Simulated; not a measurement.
# Wannier-function calculation, with input and output: LiH

The run: Wannier-function calculation of LiH (2 atoms in the cell). Method and program: DFT, PBE, plane waves, PAW, no spin polarisation.

The structure was built on a prototype by a generator. The geometry comes from this level: r2SCAN.

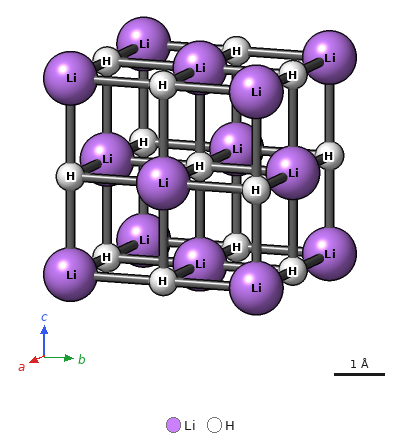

**Figure 1.** The structure (ball-and-stick view of the cell 4 times as large as that of the calculation, set on its symmetry axes, seen slightly off an axis). An atom can appear more than once, as a periodic image. Near neighbours in the periodic cell (some may lie outside the picture): Li has 6 H at 2.00 Å; H has 6 Li at 2.00 Å.

**Input**
```yaml
crystal:
  lattice:
    - [0.0, 2.0029948411, 2.0029948411]
    - [2.0029948411, 0.0, 2.0029948411]
    - [2.0029948411, 2.0029948411, 0.0]
  atoms:
    - { symbol: Li, position: [0.0, 0.0, 0.0] }
    - { symbol: H, position: [0.5, 0.5, 0.5] }
kpoints:
  mp_grid: { grid: [8, 8, 8] }
  band_path:
    path:
      - [[0.0, 0.0, 0.0], [0.5, 0.0, 0.5], [0.625, 0.25, 0.625]]
      - [[0.375, 0.375, 0.75], [0.0, 0.0, 0.0], [0.5, 0.5, 0.5], [0.5, 0.25, 0.75], [0.5, 0.0, 0.5]]
    npoints: 10
hamiltonian:
  xc: pbe
scf:
  occupations: { method: fixed }
  n_extra_bands: 6
output:
  forces: false
  stress: false
  eigenvalues: true
  wannier:
    kmesh: [4, 4, 4]
    projections: [{ species: Li, l: s, shell: 2 }]
    minimise: true
    write_hr: true
    conv_tol: 1.0e-08
    max_iter: 1000
    disentanglement: { window: [-9.25, 15.73], frozen_window: [-1.75, 3.33] }
```

**File wannier.win**
```
! dft wannier90 interface
! projections by site (counted from 0) and shell: 0 2S
! states of the run's bands (counted from 1): 1-6
num_bands = 6
num_wann  = 1
num_iter  = 2000
conv_tol = 1e-8
conv_window = 5
dis_win_min = -9.25
dis_win_max = 15.73
dis_froz_min = -1.75
dis_froz_max = 3.33
dis_num_iter = 10000
guiding_centres = true
write_hr = true

begin unit_cell_cart
Ang
                      0.0             2.0029948411             2.0029948411
             2.0029948411                      0.0             2.0029948411
             2.0029948411             2.0029948411                      0.0
end unit_cell_cart

begin atoms_frac
Li                       0.0                      0.0                      0.0
H                        0.5                      0.5                      0.5
end atoms_frac

mp_grid = 4 4 4
```

Machine: 4 threads of Arm Neoverse V1, 24 GiB of memory available, shared host.

Launched with:
```bash
dft run input.yaml --threads 4 --pin off --max-ram 3686MiB --backend cpu --events-out ev --progress --plain --runs-dir out
```

**What the program printed**
```
scf.n_extra_bands = 6 over 2 filled bands (N_el = 4.0): the run solves 8 bands
Engine: dft, aarch64-unknown-linux-gnu
Pseudopotentials: kind: paw
Pseudopotential: Li, paw, valence charge 3, recommended cutoff 420 eV (normal), Li.paw
Pseudopotential: H, paw, valence charge 1, recommended cutoff 420 eV (normal), H.paw
Functional definition: PBE
  parameter kappa = 0.804
  parameter beta = 0.06672455060314922
  exchange = pbe_x(kappa = kappa, mu = beta*pi^2/3)
  correlation = pbe_c(beta = beta)
Crystal: 2 atoms, lattice volume = 16.072 Å³
Basis set: ecut = 420 eV, 331 PW (Γ)
Bands: 8, of which v1, the nominal top of the filled ones, is band 2 counted from 1 (1 counted from 0)
Symmetry: 48 space group operations
Space group: Fm-3m (ITA 225), of the structure as read, at distance tolerance 2.5e-5 Å
k-points: 29 of 512
Non-local potential: Li, projectors of the file, l = 0: 3, l = 1: 2, l = 2: 1
Non-local potential: H, projectors of the file, l = 0: 2, l = 1: 1
PAW form: soft (Blöchl's): semilocal exchange-correlation on the pseudo side does not see the compensation charge
PAW one-centre angular grid: Li, 110 points (default); XC on 64 Gauss nodes
PAW one-centre angular grid: H, 110 points (default); XC on 64 Gauss nodes
Initial density: superposition of atomic densities (neutral atoms: chi_scale 0, normalization atom), corrected by the library's trained network
Initial wavefunctions: pseudopotential atomic-orbital guess
Functional: x = pbe(κ = 0.804, μ = 0.2195149727645171), c = pbe(β = 0.06672455060314922)
SCF iter   1: F=—  HF=-221.391607 eV  |F-HF|=—  |Δ(HF+E_count)|=         —  Δρ=9.10e-4  dr2=6.00e-5  ethr=1.77e-3  ⟨swp⟩=3.6  Hψ=1356  notcnv=0  defer=105
preconditioner: auto → none  [insulator: Δε(μ)=2.971 eV  Ē_g=17.988 eV  n_scr=0 (ndim 8)  ℏωp=13.1 eV  f_vac=0.000  ε∞_Penn≈1.5]
SCF iter   2: F=—  HF=-221.391646 eV  |F-HF|=—  |Δ(HF+E_count)|=   3.87e-5  Δρ=4.22e-4  dr2=1.21e-5  ethr=1.50e-6  ⟨swp⟩=2.0  Hψ=523  notcnv=0  defer=110
SCF iter   3: F=—  HF=-221.391670 eV  |F-HF|=—  |Δ(HF+E_count)|=   2.38e-5  Δρ=5.50e-5  dr2=4.37e-7  ethr=3.04e-7  ⟨swp⟩=2.1  Hψ=279  notcnv=0  defer=110
SCF iter   4: F=—  HF=-221.391670 eV  |F-HF|=—  |Δ(HF+E_count)|=   3.59e-7  Δρ=2.86e-5  dr2=1.01e-7  ethr=1.09e-8  ⟨swp⟩=2.0  Hψ=215  notcnv=0  defer=110
iter 5 did not close the SCF: its close was put off for the readings that it lacked (scf_convergence_deferred on its scf_iter line)
SCF iter   5: F=-221.391670 eV  HF=-221.391670 eV  |F-HF|=3.82e-9  |Δ(HF+E_count)|=   3.83e-8  Δρ=7.58e-6  dr2=6.86e-9  ethr=2.52e-9  ⟨swp⟩=1.0  Hψ=186  notcnv=0  defer=110
SCF iter   6: F=-221.391670 eV  HF=-221.391670 eV  |F-HF|=3.51e-11  |Δ(HF+E_count)|=   2.62e-9  Δρ=7.30e-7  dr2=6.20e-11  ethr=1.72e-10  ⟨swp⟩=5.4  Hψ=1267  notcnv=0
SCF 1 converged in 6 iterations: F = -221.391670 eV  dr2 = 6.20e-11
  greatest PAW one-centre occupation: 1.000 electrons in one spin orbital (limit 2), on the Li atom at site 0 (counted from 0), in its partial waves of l = 0
```

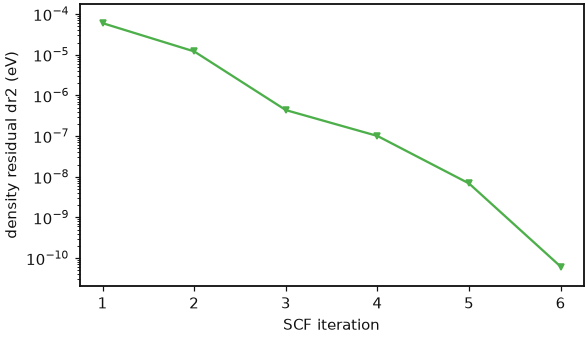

**Figure 2.** Convergence of the self-consistent field: density residual dr2 against the SCF iteration. The residual falls at every step.

```
NSCF: frozen V_eff on 62 k-points
NSCF: frozen V_eff on 11 k-points
the Wannier pass solved 11 of the 64 points of its mesh, and has the states at the others by symmetry: states obtained by the crystal's operations at points that were solved too leave a residual of 2.05e-13 eV (read by the count's bands and the next), within 6.67e-6 eV
NSCF: frozen V_eff on 11 k-points
the Wannier pass solved 11 of the 64 points of its mesh, and has the states at the others by symmetry: states obtained by the crystal's operations at points that were solved too leave a residual of 1.73e-13 eV (read by the count's bands and the next), within 6.67e-6 eV
SCF converged after 6 iterations
Free energy (F): -221.391670 eV
Harris-Foulkes:  -221.391670 eV  (|F-HF|=3.51e-11)
Internal energy: -221.391670 eV  (E = F + TS)
E sigma→0 (E₀):  -221.391670 eV
Fermi energy:    0.746480 eV
--- Per-component energies (eV) ---
  E_band       = -90.146741
  E_kinetic    = 36.007019
  E_local      = -124.532045  (includes V_loc(G=0)·N_el)
  E_nonlocal   = -31.728446
  E_hartree    = 34.800540
  E_xc         = -20.232933
  E_vxc        = -26.121246  (∫ρ·V_xc dr)
  E_paw        = -21.551318  (= ΣΔE_a)
  E_vpaw       = -13.371926  (= ΣTr[D̂ρ^β])
  E_aug_tail   = -0.001164  (compensation charges beyond the density's cutoff)
  E_ewald      = -94.153324
  E_smearing   = -0.000000  (= −TS)
  E_closure    = 0.000000  (closes the sum)
  Σ components = -221.391670   (vs F -221.391670, Δ=0.00e0)
--- Band table (eV; the first three rows and the last of 29) ---
  k-point 0: bands = ["-43.5209", "-4.7016", "16.8601", "18.6473", "18.6473", "18.6473", "23.3652", "23.3652"]
  k-point 1: bands = ["-43.5141", "-4.4256", "14.6281", "17.3268", "18.0962", "18.0962", "22.9095", "24.5504"]
  k-point 2: bands = ["-43.4976", "-3.6341", "10.4746", "15.8307", "17.4008", "17.4008", "22.9182", "22.9182"]
  k-point 28: bands = ["-43.4598", "0.5168", "6.0197", "6.0197", "12.5463", "18.4031", "24.8746", "24.8746"]
Wannier search: line search 1 of at most 1000: gauge-dependent spread (as the search counts it) 7.6960211 Å², largest recent change 7.8e0 Å² and fall left 5.2e-1 Å² against conv_tol 1.0e-8 Å², 0 stops escaped
WARN: [file] by an estimate from the overlaps, the levels of the selected subspace lie 0.081 eV from the frozen bands on average, midway between mesh points. Up to 0.02 eV counts as a good interpolation. More projections, another frozen window or a finer output.wannier.kmesh can bring them closer
```

**File wannier.spreads.toml**
```
omega_i_ang2 = 1.1148332008064665
omega_d_ang2 = 0.00000000000000000000000000022742811219500273
omega_od_ang2 = 0
omega_total_ang2 = 1.1148332008064665
least_projectability = 3.1125655560405723e-24
b_vectors_match_mmn = true
n_iter = 13
converged = true
rejected_fitted_steps = 0
dis_converged = true
dis_n_iter = 30
dis_n_moved = 0
dis_level_miss = 0.08087725607857335

[[wannier]]
r = [2.0029948410999845, -0.000000000000000007284550261590943, 0.0000000000000002234336720433244]
spread = 1.1148332008065234

[[curvature_check]]
after_line_search = 8
omega_tilde_before_ang2 = 7.151578162141704
krylov_steps = 1
lowest_ritz_value_ang2 = 24.90263654906547
residual_ang2 = 9.380147806143526e-15
settled = true
outcome = "no-negative-curvature"

[[curvature_check]]
after_line_search = 13
omega_tilde_before_ang2 = 2.2742811219500273e-28
krylov_steps = 1
lowest_ritz_value_ang2 = 24.90263654906546
residual_ang2 = 7.275060560493752e-15
settled = true
outcome = "no-negative-curvature"
```

**Results in brief**

```tsv
quantity	value
outcome	converged
space group (tolerance 0.01 Å)	Fm-3m (225)
electrons treated	4
free energy	−221.3917 eV
total spread of the Wannier functions	1.115 Å²
Fermi energy	0.746 eV
gap on the k-point mesh	2.98 eV
peak memory	0.23 GiB
```

Settings chosen away from the usual ones: mesh.

The run behind this (2 atoms in its input) took 0.43 s on 4 threads of Arm Neoverse V1. The machine was shared with other jobs. The program was a development build.
